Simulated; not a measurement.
**CH$_{3}$AlFO (SMILES [CH2+][O][AlH][F]) (charge +1): density, localisation and related maps**

```csv
atom,x (Å),y (Å),z (Å)
C,-1.1021,-0.2377,0.0450
Al,-0.2801,-2.5567,-1.7753
F,1.3158,-2.3170,-2.0420
O,-0.8016,-1.1771,-0.6843
H,-1.4480,0.7169,-0.3949
H,-1.0299,-0.3440,1.1440
H,-1.4213,-3.5283,-2.1356
```

Geometry: B3LYP-D3(BJ)/def2-SVP.

Theory: isolated molecule in a Gaussian basis; Kohn-Sham density functional theory, functional PBE0.

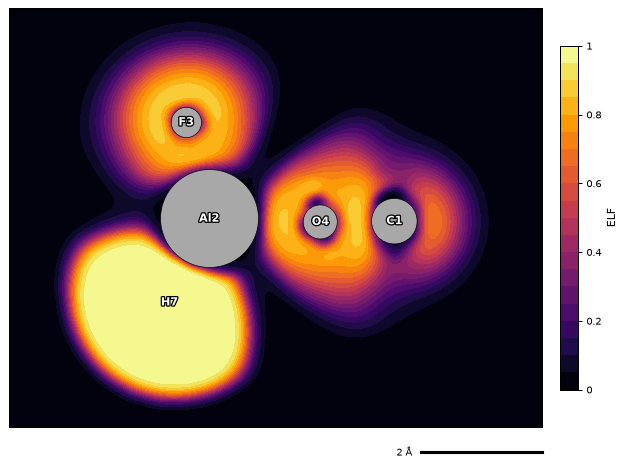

Figure 1. Electron localisation function on the plane of atoms F3, Al2 and H7. Grey discs cover the atomic cores.

Interpret the plot.

Answer. The plane passes through C, Al, F, O and H nuclei. C–O (1.23 Å): the ELF peaks at about 0.85 between the atoms (a multiple bond). Al–F (1.64 Å): the ELF peaks at about 0.85 in the valence shell of F, 0.6 Å from its nucleus, and is about 0.30 at the midpoint. Al–O (1.83 Å): the ELF peaks at about 0.85 in the valence shell of O, 0.6 Å from its nucleus, and is about 0.45 at the midpoint. Al–H (1.54 Å): the ELF climbs to about 1 towards the hydrogen. The ELF also peaks beside F3, away from the bonds: lone-pair regions.

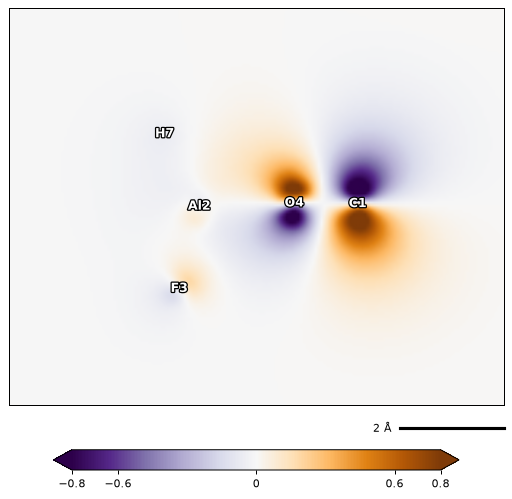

Figure 2. The LUMO on the plane of atoms F3, Al2 and O4 (values in Å⁻³ᐟ²; the overall sign is arbitrary).

What is the character of this orbital?

Answer. It lies mainly on C1 (about 60 %), O4 (about 25 %), H6 (about 5 %) and H5 (about 5 %). Its energy is −8.74 eV.

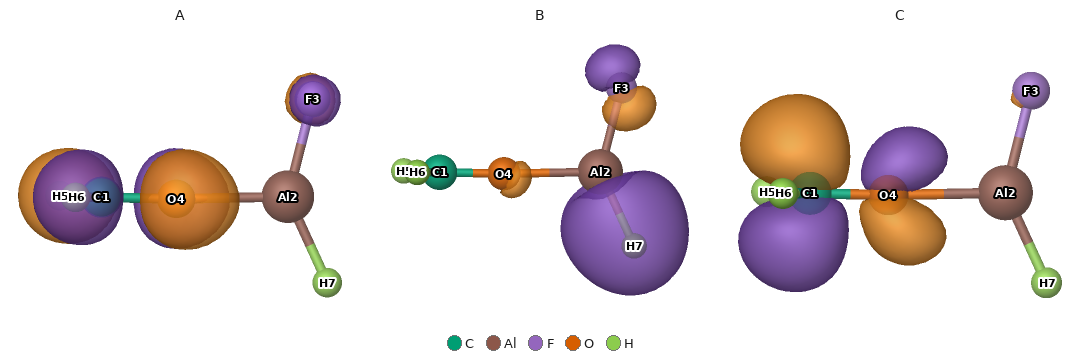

Figure 3. Three frontier orbitals at ±0.15 Å⁻³ᐟ² (orange and purple are the two phases), in no order.

Order the three orbitals by energy and name them.

Answer. A is the HOMO−1 (−15.83 eV). It lies mainly on O4 (about 50 %), C1 (about 20 %), H6 (about 10 %) and H5 (about 10 %). B is the HOMO (−15.44 eV). It lies mainly on H7 (about 45 %), Al2 (about 40 %) and F3 (about 10 %). C is the LUMO (−8.74 eV). It lies mainly on C1 (about 60 %), O4 (about 25 %), H6 (about 5 %) and H5 (about 5 %).

What is the HOMO–LUMO gap?

Answer. 6.70 eV between the orbital energies.

Cost: the run behind this (7 atoms in its input) took 17 s on one thread of AMD EPYC (Zen 3). The command was `dft run input.yaml --threads 1 --pin off --max-ram 2610MiB --events-out events.jsonl --progress --plain --runs-dir runs`. The host was shared, and the program was a development build.
